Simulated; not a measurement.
# Offsets and T(E) for GaN/AlN, part 4 of 5

Aim: the band alignment of GaN/AlN and what a thin layer of the second crystal passes. The lead is GaN zinc blende(111) and the layer set into it AlN zinc blende(111), on a common net of side 3.217 Å (+0.0 % and +3.4 % against typed lattice constants near PBE's). Layer spacings come from each crystal relaxed along the normal on that net, and the joins take bond lengths estimated from both crystals. The first steps treat the bulk crystals alone. A measured valence offset exists (0.60 eV, GaN higher) and is compared at the end.

PBE DFT, plane waves, PAW files (the session's first sound run).

So far. Step 6 (Transmission through the layer, stack GaN 14 / AlN 2 …): At the listed wavevectors the lead's channels close after -0.00 eV and open again at +1.62 eV (grid energies). At +1.82 eV, 0.2 eV over the upper of these grid energies, the mean transmission is 0.77, and at -0.20 eV it is 0.98. In the worse lead the potential repeats within 8.6 meV, which the program lets pass.

### 8. Transmission through the layer, stack GaN 14 / AlN 6, barrier thickness 7.57 Å

Level of this step: PBE DFT, plane waves, PAW files; ballistic transmission by layer matching, the first crystal as both leads.

System of this step: GaN (14) / AlN (6). The cell holds 20 atoms: 10 N, 7 Ga and 3 Al. Cell: a = 3.217 Å, b = 3.217 Å, c = 25.990 Å, α = 93.5°, β = 86.5°, γ = 120.0°. Regions: 0: GaN, 14 atoms (7 N and 7 Ga); 1: AlN, 6 atoms (3 N and 3 Al). The structure's axis is c.

A thicker layer on the same net, with the same lead.

File input.yaml:

```yaml
crystal:
  lattice:
    - [3.217, 0.0, 0.0]
    - [-1.6085, 2.786003724, 0.0]
    - [1.6085, -0.928667908, 25.9239951646]
  atoms:
    - { symbol: "N", position: [0.0, 0.0, 0.0] }
    - { symbol: Ga, position: [0.3248964896, 0.6751035104, 0.0253105312] }
    - { symbol: "N", position: [0.2995671569, 0.7004328431, 0.1012985293] }
    - { symbol: Ga, position: [0.6244636465, 0.3755363535, 0.1266090605] }
    - { symbol: "N", position: [0.5991343138, 0.4008656862, 0.2025970586] }
    - { symbol: Ga, position: [-0.0759691966, 0.0759691966, 0.2279075898] }
    - { symbol: "N", position: [-0.1012985293, 0.1012985293, 0.3038955879] }
    - { symbol: Ga, position: [0.2235979603, 0.7764020397, 0.3292061191] }
    - { symbol: "N", position: [0.1982686276, 0.8017313724, 0.4051941172] }
    - { symbol: Ga, position: [0.5231651172, 0.4768348828, 0.4305046484] }
    - { symbol: "N", position: [0.4978357845, 0.5021642155, 0.5064926465] }
    - { symbol: Ga, position: [-0.1772677259, 0.1772677259, 0.5318031777] }
    - { symbol: "N", position: [-0.2025970586, 0.2025970586, 0.6077911758] }
    - { symbol: Ga, position: [0.122299431, 0.877700569, 0.633101707] }
    - { symbol: "N", position: [0.0972812291, 0.9027187709, 0.7081563126] }
    - { symbol: Al, position: [0.4228696864, 0.5771303136, 0.7313909408] }
    - { symbol: "N", position: [0.3982911964, 0.6017088036, 0.8051264109] }
    - { symbol: Al, position: [-0.2761203464, 0.2761203464, 0.8283610391] }
    - { symbol: "N", position: [-0.3006988364, 0.3006988364, 0.9020965092] }
    - { symbol: Al, position: [0.0248896209, 0.9751103791, 0.9253311374] }
kpoints:
  mp_grid: { grid: [12, 12, 1] }
scf:
  occupations: { method: fixed }
  max_iter: 120
hamiltonian:
  xc: pbe
output:
  eigenvalues: true
  transmission:
    leads: [[6, 8]]
    kpoints: [[0.0, 0.0]]
    e_range: [-1.5, 3.5]
    de: 0.06
  write_potential: true
  write_density: true
  volumetric_format: npy
```

Started as:

```bash
> dft run input.yaml --threads 4 --pin off --max-ram 10240MiB --backend cpu --events-out ev --progress --plain --runs-dir out
```

Numbers of over 12 decimals in the logs are rounded to 6 here.

Log:

```text
[...]
Crystal: 20 atoms, lattice volume = 232.346 Å³
Basis set: ecut = 420 eV, 4605 PW (Γ)
Bands: 95, of which v1, the nominal top of the filled ones, is band 75 counted from 1 (74 counted from 0)
Symmetry: 2 space group operations
k-points: 43 of 144 (time reversal used)
[...]
k-point 42: bands = [... 71 lower, 7.2799, 7.4503, 7.6176, 7.6361, 11.3717, 12.2159, 12.2467, 13.1813, ... 16 higher]
--- Transmission ---
  basis      : 85 plane waves across, 35 finite elements along
  points     : 1, as listed
[...]
channels       : 0.000000e0 a spin
[...]
slowest decay  : 0.1144 /Å at (0.0000, 0.0000)
  junction   : crystal 0 to crystal 0, 9.19 to 32.49 Å
    transmission   : 0.000000e0 a spin
[...]
[key lines of the parts left out:]
SCF converged after 8 iterations
Free energy (F): -31947.781295 eV
Fermi energy:    8.594061 eV
```

It took 21 s on 4 threads of Intel Xeon Platinum 8488C (Sapphire Rapids), shared host; peak memory 1.2 GiB.

At the listed wavevectors the lead's channels close after -0.00 eV and open again at +1.62 eV (grid energies). At +1.82 eV, 0.2 eV over the upper of these grid energies, the mean transmission is 0.16, and at -0.20 eV it is 0.25. In the worse lead the potential repeats within 24 meV, which the program lets pass.

### 9. T(E) of the stack, stack GaN 14 / AlN 8, barrier thickness 10.08 Å

System of this step: GaN (14) / AlN (8). The cell holds 22 atoms: 11 N, 7 Ga and 4 Al. Cell: a = 3.217 Å, b = 3.217 Å, c = 28.498 Å, α = 86.8°, β = 93.2°, γ = 120.0°. Regions: 0: GaN, 14 atoms (7 N and 7 Ga); 1: AlN, 8 atoms (4 N and 4 Al). The structure's axis is c.

A thicker layer on the same net, with the same lead.

File input.yaml:

```yaml
crystal:
  lattice:
    - [3.217, 0.0, 0.0]
    - [-1.6085, 2.786003724, 0.0]
    - [-1.6085, 0.928667908, 28.4378475239]
  atoms:
    - { symbol: "N", position: [0.0, 0.0, 0.0] }
    - { symbol: Ga, position: [0.3410243759, 0.6589756241, 0.0230731277] }
    - { symbol: "N", position: [0.3641146431, 0.6358853569, 0.0923439294] }
    - { symbol: Ga, position: [0.705139019, 0.294860981, 0.1154170571] }
    - { symbol: "N", position: [0.7282292863, 0.2717707137, 0.1846878588] }
    - { symbol: Ga, position: [0.0692536622, -0.0692536622, 0.2077609865] }
    - { symbol: "N", position: [0.0923439294, -0.0923439294, 0.2770317882] }
    - { symbol: Ga, position: [0.4333683053, 0.5666316947, 0.3001049159] }
    - { symbol: "N", position: [0.4564585725, 0.5435414275, 0.3693757176] }
    - { symbol: Ga, position: [0.7974829484, 0.2025170516, 0.3924488453] }
    - { symbol: "N", position: [0.8205732157, 0.1794267843, 0.461719647] }
    - { symbol: Ga, position: [0.1615975916, -0.1615975916, 0.4847927747] }
    - { symbol: "N", position: [0.1846878588, -0.1846878588, 0.5540635763] }
    - { symbol: Ga, position: [0.5257122347, 0.4742877653, 0.5771367041] }
    - { symbol: "N", position: [0.5485188745, 0.4514811255, 0.6455566234] }
    - { symbol: Al, position: [0.8889124513, 0.1110875487, 0.666737354] }
    - { symbol: "N", position: [0.911318249, 0.088681751, 0.733954747] }
    - { symbol: Al, position: [0.2517118259, -0.2517118259, 0.7551354776] }
    - { symbol: "N", position: [0.2741176235, -0.2741176235, 0.8223528705] }
    - { symbol: Al, position: [0.6145112004, 0.3854887996, 0.8435336012] }
    - { symbol: "N", position: [0.636916998, 0.363083002, 0.9107509941] }
    - { symbol: Al, position: [0.9773105749, 0.0226894251, 0.9319317247] }
kpoints:
  mp_grid: { grid: [12, 12, 1] }
scf:
  occupations: { method: fixed }
  max_iter: 120
hamiltonian:
  xc: pbe
output:
  eigenvalues: true
  transmission:
    leads: [[6, 8]]
    kpoints: [[0.0, 0.0]]
    e_range: [-1.5, 3.5]
    de: 0.06
  write_potential: true
  write_density: true
  volumetric_format: npy
```

Log:

```text
[...]
Crystal: 22 atoms, lattice volume = 254.876 Å³
Basis set: ecut = 420 eV, 5075 PW (Γ)
Bands: 101, of which v1, the nominal top of the filled ones, is band 79 counted from 1 (78 counted from 0)
Symmetry: 2 space group operations
k-points: 43 of 144 (time reversal used)
[...]
k-point 42: bands = [... 75 lower, 7.2245, 7.3378, 7.4331, 7.5038, 11.1191, 11.8714, 12.0384, 12.8213, ... 18 higher]
--- Transmission ---
  basis      : 85 plane waves across, 38 finite elements along
  points     : 1, as listed
[...]
channels       : 0.000000e0 a spin
[...]
slowest decay  : 0.1143 /Å at (0.0000, 0.0000)
  junction   : crystal 0 to crystal 0, 9.19 to 35.00 Å
    transmission   : 0.000000e0 a spin
[...]
[key lines of the parts left out:]
SCF converged after 8 iterations
Free energy (F): -32871.926815 eV
Fermi energy:    8.467595 eV
```

Run time: 26 s. Hardware: 4 threads; peak memory 1.3 GiB; 1.7 min of CPU time.

At the listed wavevectors the lead's channels close after -0.00 eV and open again at +1.62 eV (grid energies). At +1.82 eV, 0.2 eV over the upper of these grid energies, the mean transmission is 0.064, and at -0.20 eV it is 0.11. In the worse lead the potential repeats within 29 meV, which the program flags as too much for a lead, so a field runs through the lead, as a polar stacking gives, or the lead is short.

### 10. T(E) of the stack, stack GaN 14 / AlN 10, barrier thickness 12.59 Å

System of this step: GaN (14) / AlN (10). The cell holds 24 atoms: 12 N, 7 Ga and 5 Al. Its edges and angles: a = 3.217 Å, b = 3.217 Å, c = 30.952 Å, α = 90.0°, β = 90.0°, γ = 120.0°. Regions: 0: GaN, 14 atoms (7 N and 7 Ga); 1: AlN, 10 atoms (5 N and 5 Al). The structure's axis is c.

A thicker layer on the same net, with the same lead.

File input.yaml:

```yaml
crystal:
  lattice:
    - [3.217, 0.0, 0.0]
    - [-1.6085, 2.786003724, 0.0]
    - [0.0, 0.0, 30.9516998833]
  atoms:
    - { symbol: "N", position: [0.0, 0.0, 0.0] }
    - { symbol: Ga, position: [0.3333333333, 0.6666666667, 0.0211991616] }
    - { symbol: "N", position: [0.3333333333, 0.6666666667, 0.0848438888] }
    - { symbol: Ga, position: [0.6666666667, 0.3333333333, 0.1060430505] }
    - { symbol: "N", position: [0.6666666667, 0.3333333333, 0.1696877776] }
    - { symbol: Ga, position: [0.0, 0.0, 0.1908869393] }
    - { symbol: "N", position: [0.0, 0.0, 0.2545316665] }
    - { symbol: Ga, position: [0.3333333333, 0.6666666667, 0.2757308281] }
    - { symbol: "N", position: [0.3333333333, 0.6666666667, 0.3393755553] }
    - { symbol: Ga, position: [0.6666666667, 0.3333333333, 0.3605747169] }
    - { symbol: "N", position: [0.6666666667, 0.3333333333, 0.4242194441] }
    - { symbol: Ga, position: [0.0, 0.0, 0.4454186057] }
    - { symbol: "N", position: [0.0, 0.0, 0.5090633329] }
    - { symbol: Ga, position: [0.3333333333, 0.6666666667, 0.5302624946] }
    - { symbol: "N", position: [0.3333333333, 0.6666666667, 0.5931254469] }
    - { symbol: Al, position: [0.6666666667, 0.3333333333, 0.6125859092] }
    - { symbol: "N", position: [0.6666666667, 0.3333333333, 0.6743440025] }
    - { symbol: Al, position: [0.0, 0.0, 0.6938044648] }
    - { symbol: "N", position: [0.0, 0.0, 0.7555625582] }
    - { symbol: Al, position: [0.3333333333, 0.6666666667, 0.7750230204] }
    - { symbol: "N", position: [0.3333333333, 0.6666666667, 0.8367811138] }
    - { symbol: Al, position: [0.6666666667, 0.3333333333, 0.8562415761] }
    - { symbol: "N", position: [0.6666666667, 0.3333333333, 0.9179996695] }
    - { symbol: Al, position: [0.0, 0.0, 0.9374601317] }
kpoints:
  mp_grid: { grid: [12, 12, 1] }
scf:
  occupations: { method: fixed }
  max_iter: 120
hamiltonian:
  xc: pbe
output:
  eigenvalues: true
  dos: { projected: true, e_range: [-5, 7], de: 0.05 }
  transmission:
    leads: [[6, 8]]
    kpoints: [[0.0, 0.0]]
    e_range: [-1.5, 3.5]
    de: 0.06
  write_potential: true
  write_density: true
  volumetric_format: npy
checkpoint:
  write: b10.run
  compress: false
  write_wavefunctions: false
```

Log:

```text
[...]
Crystal: 24 atoms, lattice volume = 277.407 Å³
Basis set: ecut = 420 eV, 5527 PW (Γ)
Bands: 107, of which v1, the nominal top of the filled ones, is band 83 counted from 1 (82 counted from 0)
Symmetry: 6 space group operations
[...]
k-points: 19 of 144 (time reversal used)
[...]
k-point 18: bands = [... 79 lower, 6.3685, 6.5995, 6.6075, 6.6178, 13.4524, 13.4688, 13.5549, 13.6757, ... 20 higher]
--- Transmission ---
  basis      : 85 plane waves across, 43 finite elements along
  points     : 1, as listed
[...]
channels       : 0.000000e0 a spin
[...]
slowest decay  : 0.1143 /Å at (0.0000, 0.0000)
  junction   : crystal 0 to crystal 0, 9.19 to 37.52 Å
    transmission   : 0.000000e0 a spin
[...]
[key lines of the parts left out:]
SCF converged after 8 iterations
Free energy (F): -33796.072513 eV
Fermi energy:    8.361738 eV
```

Wall time 15 s (4 threads); peak memory 1.2 GiB.

One spin. The transmission, mean over the listed wavevectors by energy, zero at the highest filled level on the SCF mesh:

```
energy (eV)  transmission, mean over the listed wavevectors
    -1.5000                                           0.999
    -1.2600                                           0.826
    -1.0200                                           0.487
    -0.7800                                           0.255
    -0.4800                                           0.115
    -0.2400                                          0.0569
     0.0000                                         0.00767
     0.2400                                               0
     0.4800                                               0
     0.7200                                               0
     1.0200                                               0
     1.2600                                               0
     1.5000                                               0
     1.7400                                          0.0173
     1.9800                                          0.0425
     2.2200                                          0.0885
     2.5200                                           0.232
     2.7600                                           0.499
     3.0000                                           0.858
     3.2400                                           0.999
```

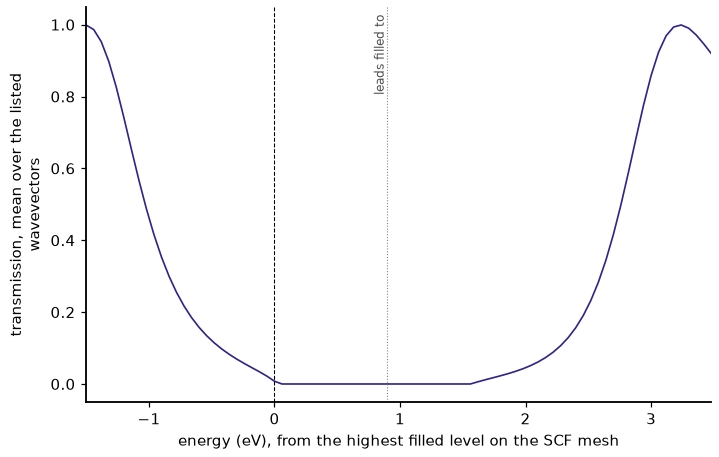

Transmission, mean over the listed wavevectors against energy.

At the listed wavevectors the lead's channels close after -0.00 eV and open again at +1.62 eV (grid energies). At +1.82 eV, 0.2 eV over the upper of these grid energies, the mean transmission is 0.025, and at -0.20 eV it is 0.049. In the worse lead the potential repeats within 33 meV, which the program flags as too much for a lead, so a field runs through the lead, as a polar stacking gives, or the lead is short.

### 11. Side by side

Times are for 4 threads of Intel Xeon Platinum 8488C (Sapphire Rapids), shared host. The series side by side:

```
no.  barrier thickness (Å)  potential step in the lower lead (meV)   time  memory (GiB)
  1                   2.54                                     8.6   13 s          0.93
  2                   5.05                                    17.4  8.4 s          0.88
  3                   7.57                                      24   21 s           1.2
  4                  10.08                                    29.3   26 s           1.3
  5                  12.59                                    33.4   15 s           1.2
```

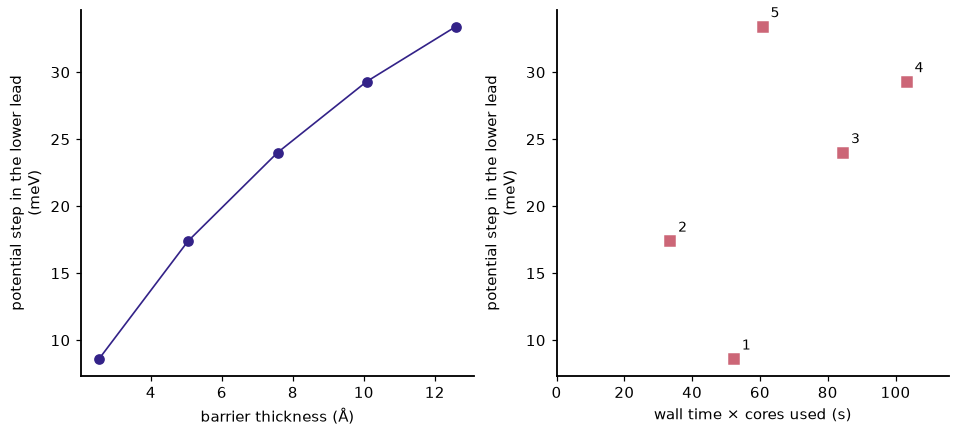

The series as plots; the last panel sets the first result against cost, with the runs numbered as in the table.

The runs together. Table of transmission, mean over the listed wavevectors by energy, zero at the highest filled level on the SCF mesh:

```
energy (eV)   2.54   5.05    7.57   10.08    12.59
     -1.500  0.859  0.717   0.723   0.870    0.999
     -1.020  0.861  0.661   0.531   0.478    0.487
     -0.600   1.19  0.632   0.399   0.252    0.157
     -0.480   1.17  0.605   0.361   0.207    0.115
      0.000  0.548  0.194  0.0659  0.0224  0.00767
      0.480      0      0       0       0        0
      1.020      0      0       0       0        0
      1.500      0      0       0       0        0
      1.980  0.832  0.488   0.234   0.102   0.0425
      2.520  0.906  0.677   0.471   0.326    0.232
      3.000  0.932  0.778   0.699   0.728    0.858
```

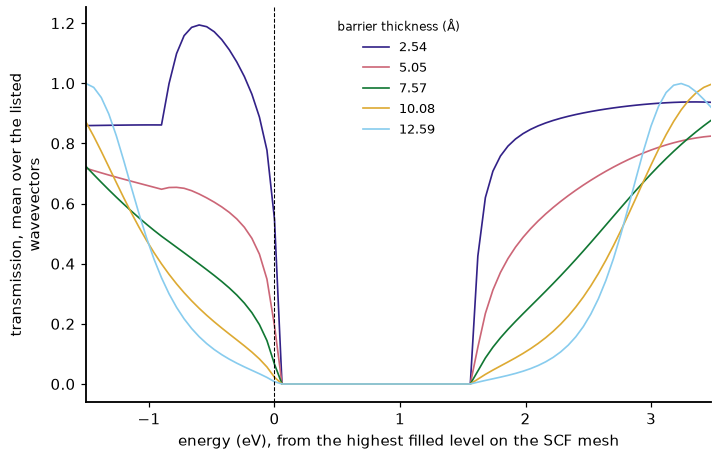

Transmission, mean over the listed wavevectors against energy.

### 12. Aligning the bands

This step: Band offsets by the line-up of averaged potentials, PBE DFT, plane waves, PAW files.

The middles of both crystals in the thickest stack are taken as bulk-like. The averaged potential there ties each bulk run's band edges to one scale.

File align.yaml:

```yaml
offset:
  left: { bulk: { run: GaN.run }, window: [5.897, 11.149], period: 2.6261 }
  right: { bulk: { run: AlN.run }, window: [21.928, 26.125], period: 2.5139 }
  interface: { run: b10.run, axis: 3 }
```

Started as:

```bash
> dft align-bands align.yaml -- --threads 4 --pin off
```

Log:

```text
valence offset -0.749 eV, conduction offset +0.760 eV (right less left)
  left: levels by pbe on the potential of pbe; from 5.90 to 11.15 Å its average varies by 0.0665 eV and climbs by -0.0665; the bulk's density to 0.00 %
  right: levels by pbe on the potential of pbe; from 21.93 to 26.12 Å its average varies by 0.0861 eV and climbs by +0.0861; the bulk's density to 0.00 %
  line-up +0.0804 eV
  of the cell's run: the potential's macroscopic average varies by 0.0665 eV from 5.897 to 11.149 Å, more than 0.03 eV: the crystal is too thin there to have an interior, or the window reaches out of it, or the period is not the layers'; the potential's macroscopic average varies by 0.0861 eV from 21.928 to 26.125 Å, more than 0.03 eV: the crystal is too thin there to have an interior, or the window reaches out of it, or the period is not the layers'
```

Run time: 0.08 s. Hardware: 4 threads.

Numbers from this step:

- valence-band offset: -0.7494 eV
- conduction-band offset: 0.7605 eV
- line-up of the mean potentials: 0.08037 eV
- climb of the potential across the left window: -0.06647 eV
- climb of the potential across the right window: 0.08607 eV

The valence offset is -0.75 eV. The program warns that the averaged potential varies by up to 0.086 eV inside a window, over its limit of 0.03 eV, so these middles are not quite bulk-like. The climbs have opposite signs, a built-in field, so the offset depends on where the windows lie. By hand: the valence edge lies +4.101 eV from the mean potential in the first crystal and +3.271 eV in the second, and the means differ by +0.080 eV across the join, so the offset is (+3.271) − (+4.101) + (+0.080) = -0.749 eV.

### 13. The alignment as a diagram

This step: Band alignment, PBE DFT, plane waves, PAW files.

No new run: the edges on one scale.

The band alignment (eV, zero at the valence edge of the left side):

```
           conduction bottom  valence top
GaN (PBE)               1.54         0.00
AlN (PBE)               2.30        -0.75
```

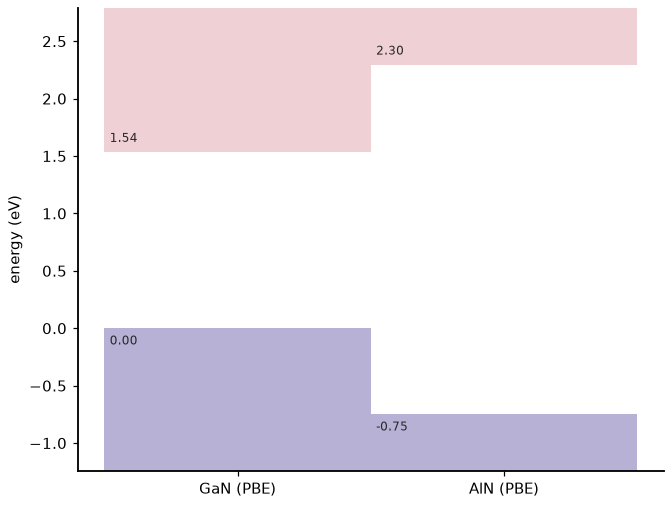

Band alignment. Shaded: valence and conduction bands.

(Part 4 of 5 ends here.)

[Logs are printed without paths, hosts, clocks, repeated set-up lines and the standing remarks that a program may print on its own settings, such as how far it seeks lower states.]

[Hosts, paths, dates, database ids (printed as entryN), source tags and the programs' standing remarks are cut or masked in the printed files.]
